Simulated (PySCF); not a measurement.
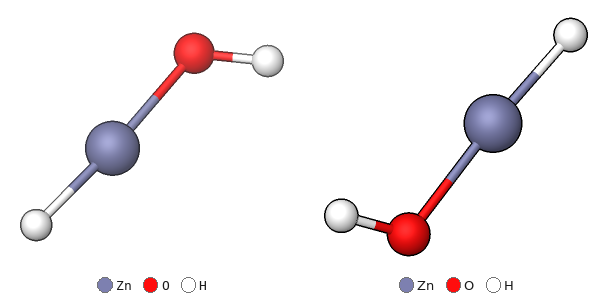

Two views of one molecule.

The computed structure is the end point of a PBE0-D4/def2-TZVP optimisation. No frequency run is at hand to confirm it as a minimum.

**Count the atoms of each element.**

H₂OZn, 4 atoms: 2 hydrogen, 1 oxygen and 1 zinc.

**How many bonds of each kind are drawn?**

1 O–Zn, 1 Zn–H, 1 O–H. Sticks follow a distance rule.

Timing: a run of the PBE0-D4/def2-TZVP relaxation behind this (4 atoms in its input) took 17 s (wall time) on 4 threads of Arm Neoverse V2. The host was shared with other jobs.
